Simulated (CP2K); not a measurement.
**HF (hydrogen fluoride): GFN1-xTB**

Aim: the vertical singlet–triplet gap of HF (hydrogen fluoride) at GFN1-xTB, from 2 runs. 

Program for the calculation: CP2K 2026.2.

9 further runs of the same task are left out: 8 that didn't finish, 1 set aside as unsound or not needed.

### 1 The structure to begin with

The species is HF (2 atoms), meant as a singlet with charge 0. SMILES: `F`. The shape is that of a PBE0-D4/def2-TZVP optimisation.

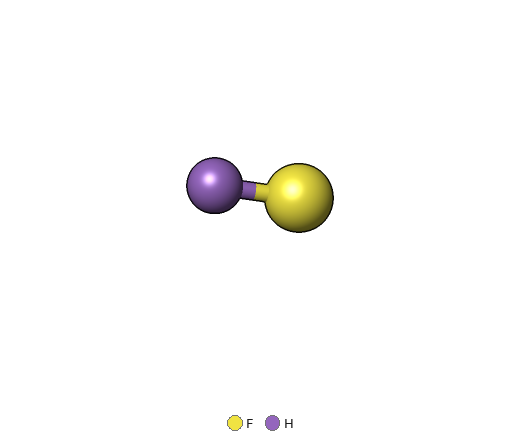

The structure, seen from a chosen angle (fluorine yellow, hydrogen purple).

### 2 The energy at GFN1-xTB

calc.inp

```
&GLOBAL
   PROJECT_NAME calc
   RUN_TYPE ENERGY
   PRINT_LEVEL MEDIUM
&END GLOBAL

&FORCE_EVAL
   METHOD Quickstep
   &DFT
      CHARGE 0
      MULTIPLICITY 1
      &QS
         METHOD XTB
         EPS_DEFAULT 1.0E-10
         &XTB
            GFN_TYPE 1
            CHECK_ATOMIC_CHARGES F
         &END XTB
      &END QS
      &POISSON
         PERIODIC NONE
         POISSON_SOLVER ANALYTIC
      &END POISSON
      &SCF
         SCF_GUESS ATOMIC
         EPS_SCF 1.0E-06
         MAX_SCF 80
         &DIAGONALIZATION
            ALGORITHM STANDARD
         &END DIAGONALIZATION
         &MIXING
            METHOD BROYDEN_MIXING
            ALPHA 0.4
            NBUFFER 8
         &END MIXING
      &END SCF
      &PRINT
         &MOMENTS
            PERIODIC F
            REFERENCE COM
            MAX_MOMENT 1
         &END MOMENTS
         &MO ON
            ENERGIES T
            OCCUPATION_NUMBERS T
            NDIGITS 6
            &EACH
               QS_SCF 0
            &END EACH
            ADD_LAST NUMERIC
         &END MO
         &HIRSHFELD OFF
         &END HIRSHFELD
      &END PRINT
   &END DFT
   &SUBSYS
      &CELL
         ABC [angstrom] 8.8 8.3 8.4
         PERIODIC NONE
      &END CELL
      &COORD
         F      4.010000     4.294600     4.003600
         H      4.790000     4.005400     4.396400
      &END COORD
   &END SUBSYS
&END FORCE_EVAL
```

Run with:

```
$ OMP_NUM_THREADS=1 cp2k.psmp -i calc.inp -o calc.out
```

Log:

```text
CP2K| version string:                                       CP2K version 2026.2
[...]
 GLOBAL| Method name                                                        CP2K
[...]
 GLOBAL| Run type                                                         ENERGY
[...]
                             - Atoms:                                          2
[...]
                             - Spherical basis functions:                      6
[...]
 Number of electrons:                                                          8
[...]
     1 NoMix/Diag. 0.40E+00    0.0     0.19446631        -5.6438255603 -5.64E+00
[...]
     8 Broy./Diag. 0.40E+00    0.0     0.00000059        -5.6598154650  3.73E-06
  *** SCF run converged in     8 steps ***
[...]
 TB_DIPOLE| Moment [Debye]          1.49032001      -0.55256481       0.75050987
 TB_DIPOLE| Derivative [a.u.]       0.00000000       0.00000000       0.00000000
[...]
 ENERGY| Total FORCE_EVAL ( QS ) energy [hartree]             -5.659815465026031
[...]
```

Run time: 0.26 s. Hardware: 1 thread of Arm Neoverse V2, shared host.

### 3 The triplet at the same level

calc.inp

```
&GLOBAL
    PROJECT calc
    RUN_TYPE ENERGY
    PRINT_LEVEL MEDIUM
&END GLOBAL

&FORCE_EVAL
    METHOD Quickstep
    &DFT
        MULTIPLICITY 3
        UKS T
        &QS
            METHOD XTB
            EPS_DEFAULT 1.0E-10
            &XTB
                GFN_TYPE 1
                CHECK_ATOMIC_CHARGES F
            &END XTB
        &END QS
        # cluster boundary conditions
        &POISSON
            PERIODIC NONE
            POISSON_SOLVER ANALYTIC
        &END POISSON
        &SCF
            SCF_GUESS ATOMIC
            EPS_SCF 1.0E-06
            MAX_SCF 80
            &DIAGONALIZATION
                ALGORITHM STANDARD
            &END DIAGONALIZATION
            &MIXING
                METHOD BROYDEN_MIXING
                ALPHA 0.4
                NBUFFER 8
            &END MIXING
        &END SCF
        # extra output
        &PRINT
            &MOMENTS
                PERIODIC F
                REFERENCE COM
                MAX_MOMENT 1
            &END MOMENTS
            &MO ON
                ENERGIES T
                OCCUPATION_NUMBERS T
                NDIGITS 6
                &EACH
                    QS_SCF 0
                &END EACH
                ADD_LAST NUMERIC
            &END MO
            &HIRSHFELD OFF
            &END HIRSHFELD
        &END PRINT
    &END DFT
    &SUBSYS
        &CELL
            ABC 8.8 8.3 8.4
            PERIODIC NONE
        &END CELL
        &COORD
            F      4.010000     4.294600     4.003600
            H      4.790000     4.005400     4.396400
        &END COORD
    &END SUBSYS
&END FORCE_EVAL
```

Run with:

```
$ OMP_NUM_THREADS=1 cp2k.psmp -i calc.inp -o calc.out
```

Log:

```text
CP2K| version string:                                       CP2K version 2026.2
[...]
 GLOBAL| Method name                                                        CP2K
[...]
 GLOBAL| Run type                                                         ENERGY
[...]
                             - Atoms:                                          2
[...]
                             - Spherical basis functions:                      6
[...]
 Number of electrons:                                                          5
[...]
     1 NoMix/Diag. 0.40E+00    0.0     0.07789613        -5.1859366945 -5.19E+00
[...]
    40 Broy./Diag. 0.40E+00    0.0     0.0000E+00        -5.1963293275 -1.78E-15
  *** SCF run converged in    40 steps ***
[...]
 TB_DIPOLE| Moment [Debye]         -0.93671699       0.34730584      -0.47172107
 TB_DIPOLE| Derivative [a.u.]       0.00000000       0.00000000       0.00000000
[...]
 ENERGY| Total FORCE_EVAL ( QS ) energy [hartree]             -5.196329327533511
[...]
```

Wall time 0.28 s (1 thread of Arm Neoverse V2, shared host).

### 4 Outcome

Level: GFN1-xTB.

```
                                          quantity         value
                             singlet: total energy   -5.65982 Eh
singlet: dipole moment (from atomic charges alone)        1.76 D
                              singlet: HOMO energy     -14.63 eV
                        singlet: dispersion energy  -0.11 kJ/mol
                             triplet: total energy   -5.19633 Eh
triplet: dipole moment (from atomic charges alone)        1.10 D
       triplet: HOMO energy (highest over α and β)      -3.80 eV
                        triplet: dispersion energy  -0.11 kJ/mol
  vertical energy of the triplet above the singlet     12.612 eV
```

In words: The method runs without spin polarisation, so open shells lack the exchange term that lowers high spin: such gaps come out too high and can have the wrong sign. At this shape the triplet lies 12.61 eV (1217 kJ/mol) above the singlet. The dipole (singlet) comes from point charges on the atoms alone, without atomic dipoles, so it is partial. The dipole (triplet) comes from point charges on the atoms alone, without atomic dipoles, so it is partial.
